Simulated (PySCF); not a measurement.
# Zr-, Zr: excitation energies in aug-cc-pVDZ-PP with ECP28, part 2 of 4

Aim: the excitation energy of zirconium from differences of total energies, at each level of theory, and how far each lands from the tabulated value where there is one.

PySCF 2.14.0; aug-cc-pVDZ-PP with ECP28, a scalar-relativistic core potential. The scripts are equivalent inputs of a driver's runs.

### Step 3. Zr-, continued

**MP2 (valence)**

input.py

```python
from pyscf import gto, scf, dft, mp, cc
import basis_set_exchange as bse
txt = bse.get_basis("aug-cc-pVDZ-PP", elements=["Zr"], fmt="nwchem", header=False)
cut = txt.index("\nECP")
mol = gto.M(atom="Zr 0 0 0", charge=-1, spin=3, symmetry="D2h",
            basis=gto.basis.parse(txt[:cut]),
            ecp={"Zr": gto.basis.parse_ecp(txt[cut:])})
mf = scf.UHF(mol)
mf.irrep_nelec = {'Ag': (2, 2), 'B1g': (1, 0), 'B2g': (1, 0), 'B3g': (1, 0), 'B1u': (1, 1), 'B2u': (1, 1), 'B3u': (1, 1)}
mf.kernel()
mp.UMP2(mf, frozen=4).kernel()
```

No log was kept for this step.

It used 0.06 s of CPU time after the integrals (shared host).

With 5 electrons correlated, the MP2 correlation energy is -0.04274 hartree (-0.02304 same spin, -0.01970 opposite spin); the SCS form gives -0.03132. Largest pairs of shells: 4d-5s -0.0196, 4d-4d -0.0128, 5s-5s -0.0103.

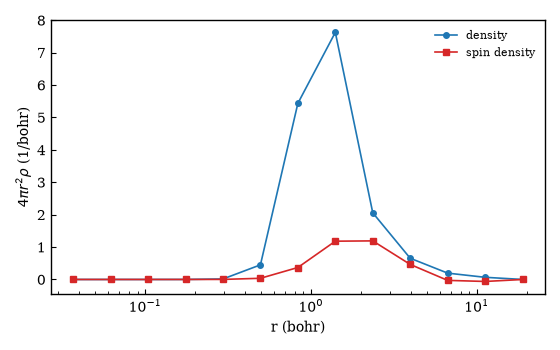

Radial density 4πr²ρ of Zr- at UHF, the electrons outside the core potential, at 13 stored radii joined by straight lines.

### Step 4. Zr [Kr] 4d4: the ladder of methods

**UHF**

input.py

```python
from pyscf import gto, scf, dft, mp, cc
import basis_set_exchange as bse
txt = bse.get_basis("aug-cc-pVDZ-PP", elements=["Zr"], fmt="nwchem", header=False)
cut = txt.index("\nECP")
mol = gto.M(atom="Zr 0 0 0", charge=0, spin=4, symmetry="D2h",
            basis=gto.basis.parse(txt[:cut]),
            ecp={"Zr": gto.basis.parse_ecp(txt[cut:])})
mf = scf.UHF(mol)
mf.irrep_nelec = {'Ag': (2, 1), 'B1g': (1, 0), 'B2g': (1, 0), 'B3g': (1, 0), 'B1u': (1, 1), 'B2u': (1, 1), 'B3u': (1, 1)}
mf.kernel()
```

Standard output:

```text
damping factor = 0
level_shift factor = 0
DIIS = <class 'pyscf.scf.diis.CDIIS'>
diis_start_cycle = 1
diis_space = 10
diis_damp = 0
SCF conv_tol = 1e-09
SCF conv_tol_grad = None
number electrons alpha = 8  beta = 4
cycle= 1 E= -46.2124069551455  delta_E= -0.00169  |g|= 0.011  |ddm|= 0.0351
cycle= 2 E= -46.2124840765527  delta_E= -7.71e-05  |g|= 0.00293  |ddm|= 0.00949
cycle= 3 E= -46.2125377438951  delta_E= -5.37e-05  |g|= 0.00279  |ddm|= 0.015
cycle= 4 E= -46.2124978606021  delta_E= 3.99e-05  |g|= 0.00205  |ddm|= 0.00972
cycle= 5 E= -46.2124541448602  delta_E= 4.37e-05  |g|= 0.000251  |ddm|= 0.0249
cycle= 6 E= -46.212454235179  delta_E= -9.03e-08  |g|= 0.000101  |ddm|= 0.00233
cycle= 7 E= -46.2124542849891  delta_E= -4.98e-08  |g|= 2.84e-05  |ddm|= 0.00108
cycle= 8 E= -46.2124542892602  delta_E= -4.27e-09  |g|= 9.74e-06  |ddm|= 0.000286
cycle= 9 E= -46.2124542896052  delta_E= -3.45e-10  |g|= 4.06e-06  |ddm|= 9.37e-05
converged SCF energy = -46.2124542896052  <S^2> = 6.004668  2S+1 = 5.0018669
```

It used 0.41 s of CPU time after the integrals (shared host).

The occupied shells:

| shell | electrons | mean orbital energy (eV) | spread (eV) | rms radius (bohr) |
| --- | --- | --- | --- | --- |
| 4s α | 1 | -64.825 | 0 | 1.32 |
| 4s β | 1 | -61.821 | 0 | 1.32 |
| 4p α | 3 | -38.670 | 0.462 | 1.50 |
| 4p β | 3 | -34.260 | 0.902 | 1.50 |
| 4d α | 4 | -4.757 | 0.989 | 2.96 |

⟨S²⟩ = 6.005, ⟨L²⟩ = 6.03.

Energies and moments cover only the electrons outside the core potential.

**LDA**

input.py, as changed from the run before:

```diff
@@ -7,3 +7,3 @@
             ecp={"Zr": gto.basis.parse_ecp(txt[cut:])})
-mf = scf.UHF(mol)
+mf = dft.UKS(mol, xc="LDA,VWN")
 mf.irrep_nelec = {'Ag': (2, 1), 'B1g': (1, 0), 'B2g': (1, 0), 'B3g': (1, 0), 'B1u': (1, 1), 'B2u': (1, 1), 'B3u': (1, 1)}
```

Standard output:

```text
damping factor = 0
level_shift factor = 0
DIIS = <class 'pyscf.scf.diis.CDIIS'>
diis_start_cycle = 1
diis_space = 10
diis_damp = 0
SCF conv_tol = 1e-09
SCF conv_tol_grad = None
number electrons alpha = 8  beta = 4
XC functionals = LDA,VWN
    P. A. M. Dirac.,  Math. Proc. Cambridge Philos. Soc. 26, 376 (1930)
    F. Bloch.,  Z. Phys. 57, 545 (1929)
    S. H. Vosko, L. Wilk, and M. Nusair.,  Can. J. Phys. 58, 1200 (1980)
cycle= 1 E= -46.5399093390863  delta_E= 0.000471  |g|= 0.0679  |ddm|= 0.473
cycle= 2 E= -46.5317081903708  delta_E= 0.0082  |g|= 0.124  |ddm|= 0.704
cycle= 3 E= -46.5441121602314  delta_E= -0.0124  |g|= 0.00656  |ddm|= 0.494
cycle= 4 E= -46.5441630259426  delta_E= -5.09e-05  |g|= 0.000734  |ddm|= 0.0162
cycle= 5 E= -46.5441634765247  delta_E= -4.51e-07  |g|= 2.32e-05  |ddm|= 0.00233
cycle= 6 E= -46.5441634770233  delta_E= -4.99e-10  |g|= 6.56e-07  |ddm|= 5.86e-05
converged SCF energy = -46.5441634770233  <S^2> = 6.0002819  2S+1 = 5.0001127
```

It used 0.47 s of CPU time after the integrals (shared host).

**PBE**

input.py, as changed from the run before:

```diff
@@ -7,3 +7,3 @@
             ecp={"Zr": gto.basis.parse_ecp(txt[cut:])})
-mf = dft.UKS(mol, xc="LDA,VWN")
+mf = dft.UKS(mol, xc="PBE")
 mf.irrep_nelec = {'Ag': (2, 1), 'B1g': (1, 0), 'B2g': (1, 0), 'B3g': (1, 0), 'B1u': (1, 1), 'B2u': (1, 1), 'B3u': (1, 1)}
```

Standard output:

```text
damping factor = 0
level_shift factor = 0
DIIS = <class 'pyscf.scf.diis.CDIIS'>
diis_start_cycle = 1
diis_space = 10
diis_damp = 0
SCF conv_tol = 1e-09
SCF conv_tol_grad = None
number electrons alpha = 8  beta = 4
XC functionals = PBE
    J. P. Perdew, K. Burke, and M. Ernzerhof.,  Phys. Rev. Lett. 77, 3865 (1996)
    J. P. Perdew, K. Burke, and M. Ernzerhof.,  Phys. Rev. Lett. 78, 1396 (1997)
    J. P. Perdew, K. Burke, and M. Ernzerhof.,  Phys. Rev. Lett. 77, 3865 (1996)
    J. P. Perdew, K. Burke, and M. Ernzerhof.,  Phys. Rev. Lett. 78, 1396 (1997)
cycle= 1 E= -46.6814408060052  delta_E= -0.00243  |g|= 0.03  |ddm|= 0.533
cycle= 2 E= -46.6790573650027  delta_E= 0.00238  |g|= 0.0631  |ddm|= 0.284
cycle= 3 E= -46.6825061371462  delta_E= -0.00345  |g|= 0.00627  |ddm|= 0.23
cycle= 4 E= -46.682550394624  delta_E= -4.43e-05  |g|= 0.000236  |ddm|= 0.0148
cycle= 5 E= -46.6825504514853  delta_E= -5.69e-08  |g|= 2.44e-05  |ddm|= 0.000864
cycle= 6 E= -46.682550452102  delta_E= -6.17e-10  |g|= 4.16e-07  |ddm|= 7.69e-05
converged SCF energy = -46.682550452102  <S^2> = 6.0006075  2S+1 = 5.000243
```

CPU time 1 s on a shared host, the integrals not counted.

**PBE0**

input.py, as changed from the run before:

```diff
@@ -7,3 +7,3 @@
             ecp={"Zr": gto.basis.parse_ecp(txt[cut:])})
-mf = dft.UKS(mol, xc="PBE")
+mf = dft.UKS(mol, xc="PBE0")
 mf.irrep_nelec = {'Ag': (2, 1), 'B1g': (1, 0), 'B2g': (1, 0), 'B3g': (1, 0), 'B1u': (1, 1), 'B2u': (1, 1), 'B3u': (1, 1)}
```

Standard output:

```text
damping factor = 0
level_shift factor = 0
DIIS = <class 'pyscf.scf.diis.CDIIS'>
diis_start_cycle = 1
diis_space = 10
diis_damp = 0
SCF conv_tol = 1e-09
SCF conv_tol_grad = None
number electrons alpha = 8  beta = 4
XC functionals = PBE0
    C. Adamo and V. Barone.,  J. Chem. Phys. 110, 6158 (1999)
    M. Ernzerhof and G. E. Scuseria.,  J. Chem. Phys. 110, 5029 (1999)
cycle= 1 E= -46.6648586902723  delta_E= -0.00198  |g|= 0.00523  |ddm|= 0.353
cycle= 2 E= -46.6653038929709  delta_E= -0.000445  |g|= 0.00689  |ddm|= 0.108
cycle= 3 E= -46.6653810613937  delta_E= -7.72e-05  |g|= 0.00745  |ddm|= 0.156
cycle= 4 E= -46.6648634914969  delta_E= 0.000518  |g|= 0.00129  |ddm|= 0.0763
cycle= 5 E= -46.6648644305887  delta_E= -9.39e-07  |g|= 0.000838  |ddm|= 0.00273
cycle= 6 E= -46.6648626027216  delta_E= 1.83e-06  |g|= 0.000155  |ddm|= 0.00464
cycle= 7 E= -46.6648624043856  delta_E= 1.98e-07  |g|= 2.57e-05  |ddm|= 0.0019
cycle= 8 E= -46.6648623999686  delta_E= 4.42e-09  |g|= 4.17e-06  |ddm|= 0.00031
cycle= 9 E= -46.6648623998355  delta_E= 1.33e-10  |g|= 9.11e-07  |ddm|= 3.95e-05
converged SCF energy = -46.6648623998355  <S^2> = 6.0011523  2S+1 = 5.0004609
```

CPU time 1.3 s on a shared host, the integrals not counted.

**r2SCAN**

input.py, as changed from the run before:

```diff
@@ -7,3 +7,3 @@
             ecp={"Zr": gto.basis.parse_ecp(txt[cut:])})
-mf = dft.UKS(mol, xc="PBE0")
+mf = dft.UKS(mol, xc="R2SCAN")
 mf.irrep_nelec = {'Ag': (2, 1), 'B1g': (1, 0), 'B2g': (1, 0), 'B3g': (1, 0), 'B1u': (1, 1), 'B2u': (1, 1), 'B3u': (1, 1)}
```

Standard output:

```text
damping factor = 0
level_shift factor = 0
DIIS = <class 'pyscf.scf.diis.CDIIS'>
diis_start_cycle = 1
diis_space = 10
diis_damp = 0
SCF conv_tol = 1e-09
SCF conv_tol_grad = None
number electrons alpha = 8  beta = 4
XC functionals = R2SCAN
    J. W. Furness, A. D. Kaplan, J. Ning, J. P. Perdew, and J. Sun.,  J. Phys. Chem. Lett. 11, 8208-8215 (2020)
    J. W. Furness, A. D. Kaplan, J. Ning, J. P. Perdew, and J. Sun.,  J. Phys. Chem. Lett. 11, 9248-9248 (2020)
    J. W. Furness, A. D. Kaplan, J. Ning, J. P. Perdew, and J. Sun.,  J. Phys. Chem. Lett. 11, 8208-8215 (2020)
    J. W. Furness, A. D. Kaplan, J. Ning, J. P. Perdew, and J. Sun.,  J. Phys. Chem. Lett. 11, 9248-9248 (2020)
cycle= 1 E= -46.6899000160395  delta_E= -0.00234  |g|= 0.00582  |ddm|= 0.457
cycle= 2 E= -46.6899020126043  delta_E= -2e-06  |g|= 0.00656  |ddm|= 0.0543
cycle= 3 E= -46.6899382837927  delta_E= -3.63e-05  |g|= 0.00145  |ddm|= 0.032
cycle= 4 E= -46.6899397700213  delta_E= -1.49e-06  |g|= 8.07e-05  |ddm|= 0.00852
cycle= 5 E= -46.6899397758735  delta_E= -5.85e-09  |g|= 1.16e-05  |ddm|= 0.00129
cycle= 6 E= -46.6899397758604  delta_E= 1.31e-11  |g|= 3.49e-06  |ddm|= 6.05e-05
converged SCF energy = -46.6899397758604  <S^2> = 6.0017519  2S+1 = 5.0007007
```

It used 1.7 s of CPU time after the integrals (shared host).

**PBEsol**

input.py, as changed from the run before:

```diff
@@ -7,3 +7,3 @@
             ecp={"Zr": gto.basis.parse_ecp(txt[cut:])})
-mf = dft.UKS(mol, xc="R2SCAN")
+mf = dft.UKS(mol, xc="PBEsol")
 mf.irrep_nelec = {'Ag': (2, 1), 'B1g': (1, 0), 'B2g': (1, 0), 'B3g': (1, 0), 'B1u': (1, 1), 'B2u': (1, 1), 'B3u': (1, 1)}
```

Standard output:

```text
damping factor = 0
level_shift factor = 0
DIIS = <class 'pyscf.scf.diis.CDIIS'>
diis_start_cycle = 1
diis_space = 10
diis_damp = 0
SCF conv_tol = 1e-09
SCF conv_tol_grad = None
number electrons alpha = 8  beta = 4
XC functionals = PBEsol
    J. P. Perdew, A. Ruzsinszky, G. I. Csonka, O. A. Vydrov, G. E. Scuseria, L. A. Constantin, X. Zhou, and K. Burke.,  Phys. Rev. Lett. 100, 136406 (2008)
    J. P. Perdew, A. Ruzsinszky, G. I. Csonka, O. A. Vydrov, G. E. Scuseria, L. A. Constantin, X. Zhou, and K. Burke.,  Phys. Rev. Lett. 100, 136406 (2008)
cycle= 1 E= -46.5865795568369  delta_E= -0.0012  |g|= 0.0436  |ddm|= 0.336
cycle= 2 E= -46.5828565607964  delta_E= 0.00372  |g|= 0.0822  |ddm|= 0.453
cycle= 3 E= -46.5884747846899  delta_E= -0.00562  |g|= 0.00526  |ddm|= 0.327
cycle= 4 E= -46.5885051807395  delta_E= -3.04e-05  |g|= 0.000274  |ddm|= 0.0119
cycle= 5 E= -46.5885052478891  delta_E= -6.71e-08  |g|= 2.03e-05  |ddm|= 0.00121
cycle= 6 E= -46.5885052483033  delta_E= -4.14e-10  |g|= 3.14e-07  |ddm|= 6.33e-05
converged SCF energy = -46.5885052483033  <S^2> = 6.0006477  2S+1 = 5.0002591
```

CPU time 0.93 s on a shared host, the integrals not counted.

**CAM-B3LYP**

input.py, as changed from the run before:

```diff
@@ -7,3 +7,3 @@
             ecp={"Zr": gto.basis.parse_ecp(txt[cut:])})
-mf = dft.UKS(mol, xc="PBEsol")
+mf = dft.UKS(mol, xc="CAMB3LYP")
 mf.irrep_nelec = {'Ag': (2, 1), 'B1g': (1, 0), 'B2g': (1, 0), 'B3g': (1, 0), 'B1u': (1, 1), 'B2u': (1, 1), 'B3u': (1, 1)}
```

Standard output:

```text
damping factor = 0
level_shift factor = 0
DIIS = <class 'pyscf.scf.diis.CDIIS'>
diis_start_cycle = 1
diis_space = 10
diis_damp = 0
SCF conv_tol = 1e-09
SCF conv_tol_grad = None
number electrons alpha = 8  beta = 4
XC functionals = CAMB3LYP
    T. Yanai, D. P. Tew, and N. C. Handy.,  Chem. Phys. Lett. 393, 51 (2004)
cycle= 1 E= -46.6205200910065  delta_E= -0.00235  |g|= 0.00982  |ddm|= 0.515
cycle= 2 E= -46.6212520935027  delta_E= -0.000732  |g|= 0.00917  |ddm|= 0.111
cycle= 3 E= -46.6225809186897  delta_E= -0.00133  |g|= 0.0133  |ddm|= 0.0678
cycle= 4 E= -46.6205624612228  delta_E= 0.00202  |g|= 0.00414  |ddm|= 0.126
cycle= 5 E= -46.620400020929  delta_E= 0.000162  |g|= 0.00133  |ddm|= 0.0538
cycle= 6 E= -46.6204015566641  delta_E= -1.54e-06  |g|= 0.000406  |ddm|= 0.00409
cycle= 7 E= -46.6204009921577  delta_E= 5.65e-07  |g|= 9.83e-05  |ddm|= 0.00407
cycle= 8 E= -46.6204010123546  delta_E= -2.02e-08  |g|= 3.51e-05  |ddm|= 0.0007
cycle= 9 E= -46.6204010123436  delta_E= 1.1e-11  |g|= 5.73e-06  |ddm|= 0.000244
converged SCF energy = -46.6204010123436  <S^2> = 6.0007296  2S+1 = 5.0002918
```

It used 1.8 s of CPU time after the integrals (shared host).

**HSE06**

input.py, as changed from the run before:

```diff
@@ -7,3 +7,3 @@
             ecp={"Zr": gto.basis.parse_ecp(txt[cut:])})
-mf = dft.UKS(mol, xc="CAMB3LYP")
+mf = dft.UKS(mol, xc="HSE06")
 mf.irrep_nelec = {'Ag': (2, 1), 'B1g': (1, 0), 'B2g': (1, 0), 'B3g': (1, 0), 'B1u': (1, 1), 'B2u': (1, 1), 'B3u': (1, 1)}
```

Standard output:

```text
damping factor = 0
level_shift factor = 0
DIIS = <class 'pyscf.scf.diis.CDIIS'>
diis_start_cycle = 1
diis_space = 10
diis_damp = 0
SCF conv_tol = 1e-09
SCF conv_tol_grad = None
number electrons alpha = 8  beta = 4
XC functionals = HSE06
    J. Heyd, G. E. Scuseria, and M. Ernzerhof.,  J. Chem. Phys. 118, 8207 (2003)
    J. Heyd, G. E. Scuseria, and M. Ernzerhof.,  J. Chem. Phys. 124, 219906 (2006)
    A. V. Krukau, O. A. Vydrov, A. F. Izmaylov, and G. E. Scuseria.,  J. Chem. Phys. 125, 224106 (2006)
cycle= 1 E= -46.6645491483545  delta_E= -0.00211  |g|= 0.00698  |ddm|=  0.4
cycle= 2 E= -46.6645364925433  delta_E= 1.27e-05  |g|= 0.00908  |ddm|= 0.0709
cycle= 3 E= -46.6645981133807  delta_E= -6.16e-05  |g|= 0.000524  |ddm|= 0.0428
cycle= 4 E= -46.6645980224425  delta_E= 9.09e-08  |g|= 0.000307  |ddm|= 0.00677
cycle= 5 E= -46.6645980919301  delta_E= -6.95e-08  |g|= 8.83e-05  |ddm|= 0.00265
cycle= 6 E= -46.664597766623  delta_E= 3.25e-07  |g|= 9.53e-06  |ddm|= 0.000605
cycle= 7 E= -46.6645977667293  delta_E= -1.06e-10  |g|= 3.02e-07  |ddm|= 4.04e-05
converged SCF energy = -46.6645977667293  <S^2> = 6.0010552  2S+1 = 5.000422
```

CPU time 1.8 s on a shared host, the integrals not counted.

**TPSSh**

input.py, as changed from the run before:

```diff
@@ -7,3 +7,3 @@
             ecp={"Zr": gto.basis.parse_ecp(txt[cut:])})
-mf = dft.UKS(mol, xc="HSE06")
+mf = dft.UKS(mol, xc="TPSSH")
 mf.irrep_nelec = {'Ag': (2, 1), 'B1g': (1, 0), 'B2g': (1, 0), 'B3g': (1, 0), 'B1u': (1, 1), 'B2u': (1, 1), 'B3u': (1, 1)}
```

Standard output:

```text
damping factor = 0
level_shift factor = 0
DIIS = <class 'pyscf.scf.diis.CDIIS'>
diis_start_cycle = 1
diis_space = 10
diis_damp = 0
SCF conv_tol = 1e-09
SCF conv_tol_grad = None
number electrons alpha = 8  beta = 4
XC functionals = TPSSH
    V. N. Staroverov, G. E. Scuseria, J. Tao, and J. P. Perdew.,  J. Chem. Phys. 119, 12129 (2003)
cycle= 1 E= -46.6555340814622  delta_E= -0.00245  |g|= 0.012  |ddm|= 0.437
cycle= 2 E= -46.6553929672391  delta_E= 0.000141  |g|= 0.0194  |ddm|= 0.111
cycle= 3 E= -46.655694944784  delta_E= -0.000302  |g|= 0.00124  |ddm|= 0.0824
cycle= 4 E= -46.6556964679122  delta_E= -1.52e-06  |g|= 0.000196  |ddm|= 0.00467
cycle= 5 E= -46.6556965000362  delta_E= -3.21e-08  |g|= 3.35e-05  |ddm|= 0.00102
cycle= 6 E= -46.6556964964847  delta_E= 3.55e-09  |g|= 6.15e-06  |ddm|= 0.000258
cycle= 7 E= -46.6556964964818  delta_E= 2.96e-12  |g|= 4.31e-07  |ddm|= 3.63e-05
converged SCF energy = -46.6556964964818  <S^2> = 6.0008496  2S+1 = 5.0003398
```

CPU time 1.9 s on a shared host, the integrals not counted.

### Step 5. Zr [Kr] 4d4, continued

**MP2 (valence)**

input.py, as its differences from that of step 4:

```diff
@@ -7,4 +7,5 @@
             ecp={"Zr": gto.basis.parse_ecp(txt[cut:])})
-mf = dft.UKS(mol, xc="TPSSH")
+mf = scf.UHF(mol)
 mf.irrep_nelec = {'Ag': (2, 1), 'B1g': (1, 0), 'B2g': (1, 0), 'B3g': (1, 0), 'B1u': (1, 1), 'B2u': (1, 1), 'B3u': (1, 1)}
 mf.kernel()
+mp.UMP2(mf, frozen=4).kernel()
```

This step left no log, only its results.

CPU time 0.02 s on a shared host, the integrals not counted.

With 4 electrons correlated, the MP2 correlation energy is -0.03171 hartree (-0.03171 same spin, 0.00000 opposite spin); the SCS form gives -0.01057. Largest pairs of shells: 4d-4d -0.0317.

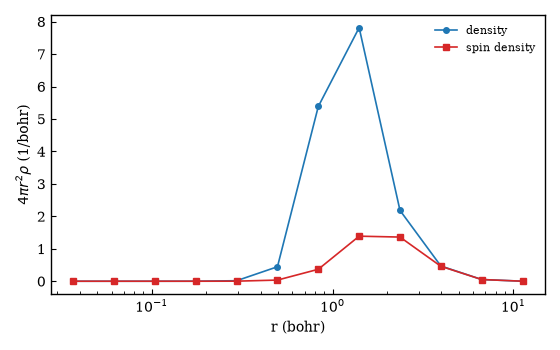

Radial density 4πr²ρ of Zr at UHF, the electrons outside the core potential, at 12 stored radii joined by straight lines.

(Continued in part 3 of 4.)
